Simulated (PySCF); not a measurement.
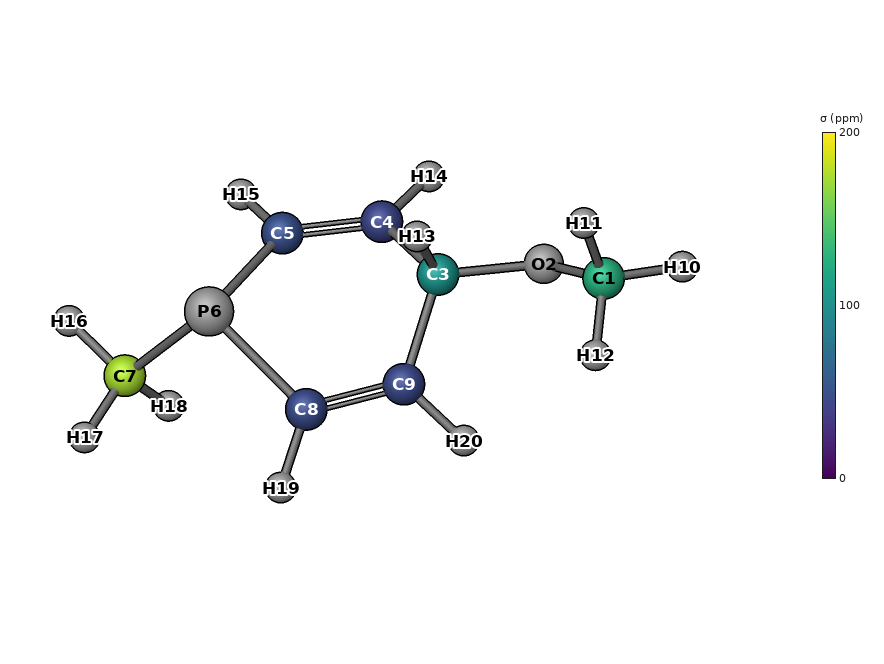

Atoms are coloured by their isotropic NMR shieldings (C only, the others grey). The computed structure is the end point of a GFN2-xTB optimisation. No frequency run is at hand to confirm it as a minimum. Method: GIAO PBE0/pcSseg-1 NMR shielding, non-relativistic, gas phase (PySCF 2.14.0).

**Which C atom is the most shielded (lowest chemical shift)?**

C7 (174.0 ppm).

**Which C atom is the least shielded (highest chemical shift)?**

C4 (43.3 ppm).

**How wide is the range of C shifts?**

130.7 ppm.

List the isotropic NMR shieldings of the C atoms.

```tsv
atom	σ (ppm)
C1	127.1
C3	103.5
C4	43.3
C5	49.6
C7	174.0
C8	47.5
C9	45.9
```

The geometry is semi-empirical. Around P such bond lengths and angles can be off by a tenth of an ångström or more and by several degrees, and values that hang on the shape move with them.

Cost: the PBE0/pcSseg-1 NMR shielding run behind this (20 atoms in its input) needed 40 s (wall time) on one thread of Arm Neoverse V1, with a peak memory of 1 GiB. The host was shared with other jobs.
